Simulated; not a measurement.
Molecular dynamics of CH3Cl3Sn (part 2 of 2)

CH3Cl3Sn; RKS r2SCAN-d3bj/def2-SVP. The geometry comes from this level: PBE0-D4/def2-TZVP.

Geometry of the input (Å):
```
C  -0.8679  -0.2749  0.8433
Sn 0.6161  0.1769  -0.5916
Cl 2.4917  -1.1471  -0.3451
Cl -0.1415  -0.1358  -2.7504
Cl 1.3241  2.3699  -0.4447
H  -1.1711  -1.3124  0.7112
H  -0.4451  -0.1255  1.8357
H  -1.7143  0.3918  0.6860
```

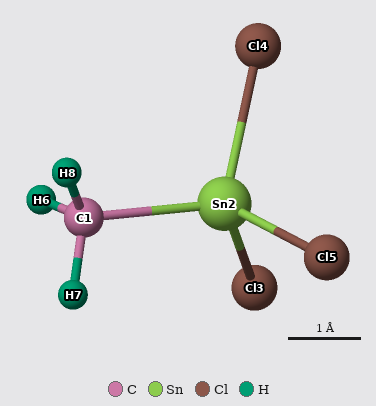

Fig. 1: The geometry at step 31 of the log (ball-and-stick view, seen at a tilt; atoms are numbered from 1 in the order of the input).

Trajectory as extended XYZ, continued:
```
8
Properties=species:S:1:pos:R:3:forces:R:3 step=10 time_fs=5.0 energy=-44475.88359 temperature=250.6
C    -0.8549   -0.2752    0.8273   -0.4148  -0.1430   0.9582
Sn    0.6158    0.1858   -0.5900   -0.1201  -0.4084  -0.0631
Cl    2.5120   -1.1361   -0.3521    0.2343  -0.1831   0.0707
Cl   -0.1441   -0.1635   -2.7471   -0.1574  -0.0578  -0.4659
Cl    1.2989    2.3623   -0.4358    0.2961   0.9007   0.0460
H    -1.1029   -1.3406    0.7064   -0.0110   0.0251   0.0242
H    -0.4106   -0.1223    1.8403   -0.2675  -0.0407  -0.4885
H    -1.7800    0.3290    0.7200    0.4404  -0.0928  -0.0816
8
Properties=species:S:1:pos:R:3:forces:R:3 step=12 time_fs=6.0 energy=-44475.87667 temperature=260.1
C    -0.8536   -0.2729    0.8256   -0.3798  -1.0789   0.3845
Sn    0.6157    0.1881   -0.5895   -0.1031  -0.5044  -0.1249
Cl    2.5162   -1.1349   -0.3523    0.1772  -0.1442   0.0691
Cl   -0.1451   -0.1687   -2.7469   -0.1447  -0.0508  -0.4407
Cl    1.2939    2.3613   -0.4336    0.3248   0.9794   0.0463
H    -1.0920   -1.3572    0.7040    0.1031   0.5184   0.0752
H    -0.4164   -0.1229    1.8180    0.0179   0.0560   0.1634
H    -1.7774    0.3045    0.7263    0.0046   0.2245  -0.1729
8
Properties=species:S:1:pos:R:3:forces:R:3 step=15 time_fs=7.5 energy=-44475.82781 temperature=186.8
C    -0.8517   -0.2719    0.8234   -0.4717  -1.9472  -0.4887
Sn    0.6155    0.1914   -0.5891   -0.0801  -0.6531  -0.2020
Cl    2.5222   -1.1333   -0.3524    0.0983  -0.0888   0.0656
Cl   -0.1463   -0.1762   -2.7469   -0.1281  -0.0409  -0.4072
Cl    1.2860    2.3598   -0.4307    0.3663   1.0984   0.0481
H    -1.0732   -1.3750    0.7020    0.1772   0.9275   0.1176
H    -0.4252   -0.1222    1.7896    0.4374   0.2060   1.1253
H    -1.7794    0.2738    0.7295   -0.3992   0.4980  -0.2586
8
Properties=species:S:1:pos:R:3:forces:R:3 step=17 time_fs=8.5 energy=-44475.81530 temperature=190.7
C    -0.8513   -0.2721    0.8213   -0.4741  -1.9871  -0.6336
Sn    0.6154    0.1935   -0.5887   -0.0535  -0.7473  -0.2476
Cl    2.5261   -1.1328   -0.3518    0.0480  -0.0520   0.0619
Cl   -0.1473   -0.1811   -2.7466   -0.1174  -0.0340  -0.3857
Cl    1.2809    2.3592   -0.4291    0.3902   1.1690   0.0490
H    -1.0592   -1.3758    0.7019    0.1482   0.8636   0.1099
H    -0.4265   -0.1200    1.7827    0.4951   0.2557   1.3042
H    -1.7848    0.2599    0.7237   -0.4365   0.5320  -0.2581
8
Properties=species:S:1:pos:R:3:forces:R:3 step=19 time_fs=9.5 energy=-44475.82951 temperature=198.1
C    -0.8510   -0.2726    0.8190   -0.4553  -1.5706  -0.3218
Sn    0.6155    0.1957   -0.5881   -0.0241  -0.8450  -0.2969
Cl    2.5299   -1.1326   -0.3514   -0.0004  -0.0157   0.0583
Cl   -0.1485   -0.1864   -2.7462   -0.1062  -0.0261  -0.3647
Cl    1.2760    2.3586   -0.4274    0.4133   1.2397   0.0504
H    -1.0444   -1.3684    0.7050    0.0675   0.5528   0.0706
H    -0.4200   -0.1157    1.7858    0.3275   0.2441   1.0108
H    -1.7947    0.2532    0.7151   -0.2224   0.4207  -0.2067
8
Properties=species:S:1:pos:R:3:forces:R:3 step=21 time_fs=10.5 energy=-44475.84417 temperature=195.2
C    -0.8506   -0.2745    0.8167   -0.3525  -0.8448   0.2885
Sn    0.6155    0.1978   -0.5877    0.0138  -0.9410  -0.3275
Cl    2.5338   -1.1325   -0.3512   -0.0474   0.0201   0.0536
Cl   -0.1496   -0.1915   -2.7456   -0.0979  -0.0186  -0.3486
Cl    1.2714    2.3582   -0.4257    0.4333   1.3060   0.0514
H    -1.0284   -1.3570    0.7100   -0.0568   0.0482   0.0084
H    -0.4119   -0.1114    1.7985    0.0388   0.1837   0.4166
H    -1.8038    0.2522    0.7064    0.0687   0.2464  -0.1424
8
Properties=species:S:1:pos:R:3:forces:R:3 step=23 time_fs=11.5 energy=-44475.83607 temperature=189.4
C    -0.8499   -0.2774    0.8147   -0.2403   0.0228   0.8673
Sn    0.6153    0.1998   -0.5873    0.0652  -1.0329  -0.3486
Cl    2.5379   -1.1322   -0.3512   -0.0942   0.0561   0.0478
Cl   -0.1506   -0.1963   -2.7448   -0.0927  -0.0119  -0.3387
Cl    1.2671    2.3580   -0.4240    0.4492   1.3639   0.0525
H    -1.0131   -1.3440    0.7155   -0.1919  -0.5819  -0.0550
H    -0.4048   -0.1046    1.8123   -0.2313   0.1117  -0.1498
H    -1.8105    0.2534    0.6951    0.3360   0.0722  -0.0755
8
Properties=species:S:1:pos:R:3:forces:R:3 step=25 time_fs=12.5 energy=-44475.81230 temperature=171.2
C    -0.8488   -0.2808    0.8131   -0.1982   0.7277   1.2113
Sn    0.6152    0.2019   -0.5871    0.1163  -1.1273  -0.3603
Cl    2.5420   -1.1319   -0.3517   -0.1375   0.0903   0.0419
Cl   -0.1519   -0.2011   -2.7433   -0.0904  -0.0061  -0.3369
Cl    1.2630    2.3579   -0.4222    0.4643   1.4218   0.0537
H    -0.9974   -1.3366    0.7207   -0.2972  -1.0795  -0.0962
H    -0.4000   -0.0966    1.8212   -0.4080   0.0591  -0.5049
H    -1.8150    0.2540    0.6816    0.5507  -0.0859  -0.0086
8
Properties=species:S:1:pos:R:3:forces:R:3 step=27 time_fs=13.5 energy=-44475.79500 temperature=166.8
C    -0.8479   -0.2837    0.8119   -0.1273   0.9906   1.4178
Sn    0.6149    0.2040   -0.5868    0.1634  -1.2192  -0.3768
Cl    2.5458   -1.1316   -0.3525   -0.1786   0.1230   0.0367
Cl   -0.1534   -0.2057   -2.7420   -0.0872   0.0003  -0.3328
Cl    1.2588    2.3581   -0.4205    0.4778   1.4747   0.0549
H    -0.9819   -1.3386    0.7265   -0.3472  -1.2039  -0.1031
H    -0.3961   -0.0877    1.8261   -0.5249   0.0158  -0.7305
H    -1.8152    0.2535    0.6700    0.6240  -0.1814   0.0337
8
Properties=species:S:1:pos:R:3:forces:R:3 step=29 time_fs=14.5 energy=-44475.80195 temperature=182.0
C    -0.8468   -0.2855    0.8122   -0.0457   0.7018   1.3751
Sn    0.6146    0.2060   -0.5866    0.2063  -1.3130  -0.3884
Cl    2.5490   -1.1314   -0.3529   -0.2138   0.1535   0.0314
Cl   -0.1548   -0.2105   -2.7405   -0.0846   0.0071  -0.3290
Cl    1.2543    2.3588   -0.4187    0.4887   1.5207   0.0556
H    -0.9699   -1.3505    0.7330   -0.3348  -0.8693  -0.0687
H    -0.3960   -0.0757    1.8239   -0.5329  -0.0078  -0.7216
H    -1.8079    0.2534    0.6586    0.5167  -0.1930   0.0455
8
Properties=species:S:1:pos:R:3:forces:R:3 step=31 time_fs=15.5 energy=-44475.81978 temperature=198.3
C    -0.8447   -0.2871    0.8133    0.0537   0.0410   1.1275
Sn    0.6144    0.2077   -0.5864    0.2512  -1.3990  -0.3970
Cl    2.5520   -1.1310   -0.3530   -0.2431   0.1810   0.0251
Cl   -0.1564   -0.2154   -2.7391   -0.0821   0.0142  -0.3226
Cl    1.2496    2.3600   -0.4168    0.4949   1.5536   0.0554
H    -0.9625   -1.3685    0.7385   -0.2803  -0.2891  -0.0162
H    -0.4017   -0.0631    1.8157   -0.4285  -0.0005  -0.4904
H    -1.7941    0.2505    0.6471    0.2343  -0.1012   0.0182
8
Properties=species:S:1:pos:R:3:forces:R:3 step=33 time_fs=16.5 energy=-44475.82570 temperature=219.6
C    -0.8418   -0.2877    0.8145    0.0497  -0.7456   0.7438
Sn    0.6139    0.2096   -0.5868    0.3161  -1.4758  -0.3927
Cl    2.5553   -1.1307   -0.3531   -0.2780   0.2127   0.0169
Cl   -0.1576   -0.2203   -2.7376   -0.0830   0.0199  -0.3227
Cl    1.2449    2.3621   -0.4150    0.4960   1.5714   0.0538
H    -0.9597   -1.3887    0.7448   -0.2085   0.3684   0.0301
H    -0.4139   -0.0508    1.8044   -0.2218   0.0454  -0.0886
H    -1.7789    0.2492    0.6380   -0.0705   0.0036  -0.0407
8
Properties=species:S:1:pos:R:3:forces:R:3 step=35 time_fs=17.5 energy=-44475.81333 temperature=218.3
C    -0.8385   -0.2888    0.8164    0.0053  -1.3692   0.3396
Sn    0.6132    0.2114   -0.5874    0.3872  -1.5510  -0.3694
Cl    2.5587   -1.1304   -0.3532   -0.3148   0.2461   0.0073
Cl   -0.1587   -0.2252   -2.7361   -0.0870   0.0244  -0.3286
Cl    1.2401    2.3643   -0.4132    0.4934   1.5810   0.0519
H    -0.9604   -1.4062    0.7520   -0.1428   0.8812   0.0657
H    -0.4286   -0.0367    1.7942    0.0046   0.0973   0.3419
H    -1.7634    0.2503    0.6294   -0.3459   0.0902  -0.1084
8
Properties=species:S:1:pos:R:3:forces:R:3 step=38 time_fs=19.0 energy=-44475.79878 temperature=200.2
C    -0.8322   -0.2921    0.8203   -0.1690  -1.5621  -0.0296
Sn    0.6115    0.2137   -0.5883    0.5171  -1.5998  -0.3449
Cl    2.5640   -1.1302   -0.3542   -0.3744   0.2979  -0.0072
Cl   -0.1610   -0.2319   -2.7339   -0.0922   0.0308  -0.3347
Cl    1.2337    2.3697   -0.4103    0.4737   1.5416   0.0459
H    -0.9579   -1.4168    0.7629   -0.0918   1.1160   0.1198
H    -0.4454   -0.0058    1.7854    0.2162   0.0986   0.7207
H    -1.7477    0.2524    0.6181   -0.4794   0.0771  -0.1700
8
Properties=species:S:1:pos:R:3:forces:R:3 step=40 time_fs=20.0 energy=-44475.81025 temperature=216.9
C    -0.8281   -0.2958    0.8234   -0.2520  -1.1425  -0.0063
Sn    0.6102    0.2149   -0.5890    0.6089  -1.6002  -0.3191
Cl    2.5675   -1.1308   -0.3550   -0.4157   0.3334  -0.0173
Cl   -0.1625   -0.2355   -2.7329   -0.0961   0.0345  -0.3397
Cl    1.2301    2.3742   -0.4083    0.4505   1.4815   0.0403
H    -0.9551   -1.4112    0.7718   -0.0957   0.8676   0.1418
H    -0.4522    0.0173    1.7866    0.2148   0.0253   0.6624
H    -1.7420    0.2524    0.6081   -0.4148   0.0004  -0.1619
8
Properties=species:S:1:pos:R:3:forces:R:3 step=42 time_fs=21.0 energy=-44475.82197 temperature=201.9
C    -0.8241   -0.2994    0.8264   -0.2511  -0.5086   0.1408
Sn    0.6090    0.2158   -0.5897    0.7051  -1.5876  -0.2871
Cl    2.5710   -1.1313   -0.3553   -0.4538   0.3666  -0.0275
Cl   -0.1633   -0.2392   -2.7319   -0.1019   0.0373  -0.3502
Cl    1.2270    2.3790   -0.4059    0.4238   1.4099   0.0339
H    -0.9524   -1.4002    0.7818   -0.1155   0.4340   0.1608
H    -0.4579    0.0433    1.7899    0.1579  -0.0924   0.4749
H    -1.7359    0.2509    0.5954   -0.3646  -0.0592  -0.1457
8
Properties=species:S:1:pos:R:3:forces:R:3 step=44 time_fs=22.0 energy=-44475.82699 temperature=203.8
C    -0.8205   -0.3026    0.8294   -0.1579   0.2141   0.4292
Sn    0.6079    0.2164   -0.5903    0.7936  -1.5579  -0.2569
Cl    2.5739   -1.1315   -0.3555   -0.4834   0.3934  -0.0365
Cl   -0.1642   -0.2428   -2.7311   -0.1057   0.0413  -0.3541
Cl    1.2242    2.3842   -0.4034    0.3931   1.3244   0.0261
H    -0.9509   -1.3879    0.7928   -0.1400  -0.0720   0.1740
H    -0.4617    0.0676    1.7978    0.0404  -0.2560   0.1382
H    -1.7301    0.2474    0.5817   -0.3400  -0.0874  -0.1200
8
Properties=species:S:1:pos:R:3:forces:R:3 step=46 time_fs=23.0 energy=-44475.82136 temperature=193.2
C    -0.8167   -0.3058    0.8320   -0.0301   0.8782   0.7637
Sn    0.6068    0.2166   -0.5907    0.8847  -1.5100  -0.2357
Cl    2.5762   -1.1315   -0.3560   -0.5033   0.4138  -0.0444
Cl   -0.1651   -0.2461   -2.7307   -0.1081   0.0468  -0.3510
Cl    1.2217    2.3897   -0.4005    0.3581   1.2245   0.0170
H    -0.9496   -1.3780    0.8051   -0.1581  -0.5398   0.1826
H    -0.4649    0.0889    1.8084   -0.0944  -0.4293  -0.2453
H    -1.7235    0.2407    0.5658   -0.3487  -0.0843  -0.0869
8
Properties=species:S:1:pos:R:3:forces:R:3 step=48 time_fs=24.0 energy=-44475.81334 temperature=195.0
C    -0.8128   -0.3084    0.8349   -0.0217   1.3704   0.8920
Sn    0.6058    0.2166   -0.5913    0.9747  -1.4582  -0.2109
Cl    2.5783   -1.1315   -0.3567   -0.5188   0.4319  -0.0523
Cl   -0.1659   -0.2497   -2.7304   -0.1107   0.0533  -0.3461
Cl    1.2194    2.3956   -0.3973    0.3202   1.1147   0.0067
H    -0.9513   -1.3705    0.8190   -0.1597  -0.9079   0.1821
H    -0.4689    0.1043    1.8150   -0.1724  -0.5130  -0.4507
H    -1.7180    0.2328    0.5462   -0.3116  -0.0912  -0.0209
8
Properties=species:S:1:pos:R:3:forces:R:3 step=50 time_fs=25.0 energy=-44475.81218 temperature=187.5
C    -0.8088   -0.3102    0.8379   -0.2072   1.5948   0.8406
Sn    0.6049    0.2167   -0.5919    1.0547  -1.4146  -0.1866
Cl    2.5802   -1.1313   -0.3577   -0.5317   0.4481  -0.0595
Cl   -0.1669   -0.2536   -2.7303   -0.1126   0.0605  -0.3376
Cl    1.2168    2.4013   -0.3940    0.2852   1.0130  -0.0037
H    -0.9542   -1.3686    0.8352   -0.1365  -1.0250   0.1683
H    -0.4749    0.1138    1.8187   -0.1956  -0.5124  -0.5102
H    -1.7167    0.2260    0.5263   -0.1562  -0.1644   0.0886
```

Results in brief:

```csv
quantity,value
outcome,finished
mean temperature over the second half,200 K
trajectory,"50 steps, 25 fs"
ensemble,nvt_langevin
temperature in the input,300 K
time step,0.5 fs
potential energy (last step),−44475.8122 eV
mean-field energy (last step),−44475.7361 eV
dispersion energy (last step),−0.0761 eV
SCF solution under orbital rotations (last step),stable
largest force (length of the vector) (last step),1.815 eV/Å
dipole moment (last step),3.56 D
hardware,"4 threads of Intel Xeon, 54 GiB of memory available, shared host"
wall time,1.9 min (CPU time 7 min)
peak memory,0.5 GiB
```

Remarks:

The program warns: the dispersion correction has no parameters fitted for this combination and takes those fitted for r2SCAN with other terms. So short a trajectory is not equilibrated. The logged temperature at the start can lie below the typed one, since it is counted over all degrees of freedom. The mean temperature stays far from the 300 K of the thermostat over the second half: the run isn't equilibrated.
